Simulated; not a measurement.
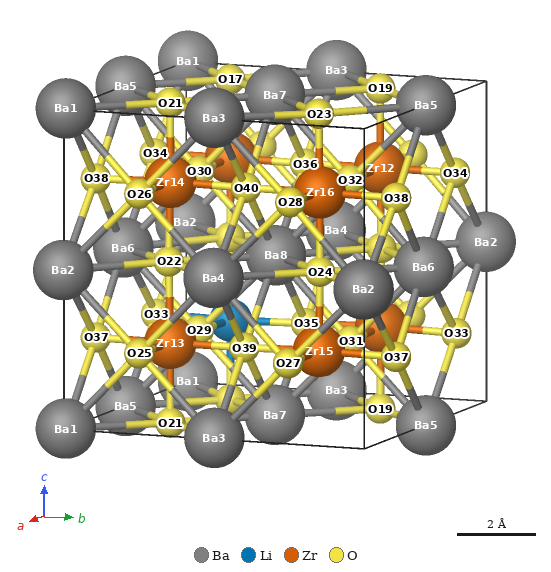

This is the input geometry for a relaxation of a defect cell of composition Ba₈LiZr₇O₂₄. The picture is a ball-and-stick view of the cell of the calculation, seen slightly off an axis.

Level of theory: DFT, PBEsol, PAW, plane waves.

Input
```yaml
crystal:
  lattice:
    - [8.361961, 0.000000, 0.000000]
    - [0.000000, 8.361961, 0.000000]
    - [0.000000, 0.000000, 8.361961]
  atoms:
    - { symbol: Ba, position: [0.998942, 0.005695, 0.003183] }
    - { symbol: Ba, position: [0.999167, 0.997250, 0.497788] }
    - { symbol: Ba, position: [0.998159, 0.499985, 0.003749] }
    - { symbol: Ba, position: [0.000982, 0.498474, 0.503751] }
    - { symbol: Ba, position: [0.501030, 0.002318, 0.999235] }
    - { symbol: Ba, position: [0.503437, 0.995683, 0.494303] }
    - { symbol: Ba, position: [0.503826, 0.500132, 0.002200] }
    - { symbol: Ba, position: [0.498425, 0.501835, 0.499833] }
    - { symbol: Li, position: [0.251443, 0.250966, 0.245058], spin: 0.143 }
    - { symbol: Zr, position: [0.251110, 0.251127, 0.752668] }
    - { symbol: Zr, position: [0.248850, 0.750547, 0.254648] }
    - { symbol: Zr, position: [0.251264, 0.748081, 0.751682] }
    - { symbol: Zr, position: [0.751785, 0.253116, 0.249257] }
    - { symbol: Zr, position: [0.747728, 0.251825, 0.751457] }
    - { symbol: Zr, position: [0.749428, 0.746790, 0.253654] }
    - { symbol: Zr, position: [0.750805, 0.750461, 0.749040] }
    - { symbol: O, position: [0.249746, 0.248151, 0.997189], spin: 0.143 }
    - { symbol: O, position: [0.247607, 0.246575, 0.504133], spin: 0.143 }
    - { symbol: O, position: [0.249547, 0.747797, 0.999122] }
    - { symbol: O, position: [0.247022, 0.750513, 0.500540] }
    - { symbol: O, position: [0.748105, 0.251597, 0.999204] }
    - { symbol: O, position: [0.750394, 0.246935, 0.502651] }
    - { symbol: O, position: [0.754814, 0.748162, 0.995159] }
    - { symbol: O, position: [0.750305, 0.750741, 0.501220] }
    - { symbol: O, position: [0.995055, 0.248748, 0.252119], spin: 0.143 }
    - { symbol: O, position: [0.002564, 0.252100, 0.752171] }
    - { symbol: O, position: [0.001937, 0.746696, 0.252283] }
    - { symbol: O, position: [0.999963, 0.753516, 0.755218] }
    - { symbol: O, position: [0.502118, 0.246262, 0.250236], spin: 0.143 }
    - { symbol: O, position: [0.501505, 0.247579, 0.748547] }
    - { symbol: O, position: [0.499913, 0.750894, 0.248068] }
    - { symbol: O, position: [0.499527, 0.749906, 0.750357] }
    - { symbol: O, position: [0.248987, 0.001314, 0.249526], spin: 0.143 }
    - { symbol: O, position: [0.249506, 0.996513, 0.750604] }
    - { symbol: O, position: [0.249752, 0.500546, 0.250506], spin: 0.143 }
    - { symbol: O, position: [0.250703, 0.497320, 0.749440] }
    - { symbol: O, position: [0.750667, 0.004158, 0.250613] }
    - { symbol: O, position: [0.750019, 0.004203, 0.747232] }
    - { symbol: O, position: [0.745308, 0.497019, 0.248303] }
    - { symbol: O, position: [0.745884, 0.502953, 0.747956] }
  symmetry: { detect: false }
kpoints:
  mp_grid: { grid: [1, 1, 1], shift: [0.25, 0.25, 0.25] }
hamiltonian:
  xc: pbesol
magnetization:
  spin_polarized: true
scf:
  occupations: { method: fermi_dirac, width: 0.01 }
relax:
  f_tol: 0.03
  max_steps: 80
  escape_saddle: false
  adjacent_minimum: "off"
output:
  forces: true
  eigenvalues: true
  populations: true
  write_density: true
  write_potential: true
  elf: true
  volumetric_format: npy
```

Run as
```bash
dft run in.yaml --threads 2 --pin off --max-ram 20900MiB --runs-dir r --events-out ev --progress --plain --backend cuda --devices 0, --max-vram 18GiB
```

Predict the outcome.

Ba6 moves most: 0.13 Å along [−1 1 0]. Largest moves by element: Ba 0.13 Å, O 0.08 Å, Li 0.04 Å, Zr 0.04 Å. The lattice vectors keep their values. Near-neighbour distances that change, for instance: Ba8–O29 2.987 → 2.832 Å, Ba8–O18 2.993 → 2.839 Å, Ba3–O23 2.907 → 3.036 Å, Ba6–O18 2.997 → 2.871 Å. Bond angles that change, for instance: Ba6–O33–Li9 91.2° → 86.4°, Ba6–O20–Ba8 88.4° → 93.2°, Ba6–O22–Ba8 90.8° → 86.2°. Over 7 geometry steps the energy falls by 0.457 eV per cell of the calculation. The largest force component goes from 1.1 to 0.017 eV/Å. The run took 40 s on 1 × NVIDIA H100 80GB HBM3 with 2 threads of AMD EPYC 7R13 Processor, peak memory 1.4 GiB.

The structure at the end:

```
CELL_PARAMETERS angstrom
8.36196 0.00000 0.00000
0.00000 8.36196 0.00000
0.00000 0.00000 8.36196
ATOMIC_POSITIONS crystal
Ba 0.00680 0.00691 0.00747
Ba 0.00717 0.00714 0.49309
Ba 0.00707 0.49270 0.00765
Ba 0.00757 0.49309 0.49381
Ba 0.49267 0.00689 0.00765
Ba 0.49297 0.00747 0.49360
Ba 0.49343 0.49323 0.00825
Ba 0.49330 0.49298 0.49382
Li 0.24996 0.24985 0.25009
Zr 0.25008 0.25000 0.75073
Zr 0.25003 0.74997 0.25047
Zr 0.25006 0.74994 0.75043
Zr 0.75008 0.24997 0.25054
Zr 0.75002 0.24987 0.75046
Zr 0.74997 0.74999 0.25058
Zr 0.75008 0.74993 0.75050
O 0.24638 0.24629 0.99471
O 0.25344 0.25306 0.50604
O 0.24935 0.74707 0.99999
O 0.25016 0.75215 0.50065
O 0.74730 0.25039 0.00006
O 0.75224 0.24921 0.50068
O 0.74976 0.74884 0.00071
O 0.74973 0.75079 0.49980
O 0.99416 0.24677 0.24601
O 0.99960 0.25044 0.74894
O 0.99957 0.74696 0.25023
O 0.00036 0.74855 0.74926
O 0.50549 0.25302 0.25508
O 0.50027 0.24904 0.75132
O 0.50019 0.75252 0.24933
O 0.49946 0.75080 0.75098
O 0.24524 0.99399 0.24577
O 0.24916 0.99952 0.74898
O 0.25477 0.50547 0.25482
O 0.25030 0.50018 0.75113
O 0.74884 0.99958 0.24951
O 0.75034 0.00026 0.75042
O 0.75033 0.50023 0.25043
O 0.74961 0.49937 0.74991
```

After the run, drawn alike:

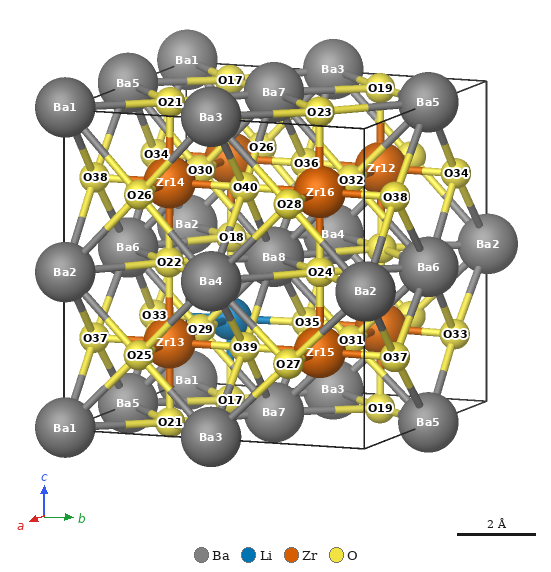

Limits of the set-up: the periodic images lie only 8.4 Å apart, so the values are limited by the cell's size.
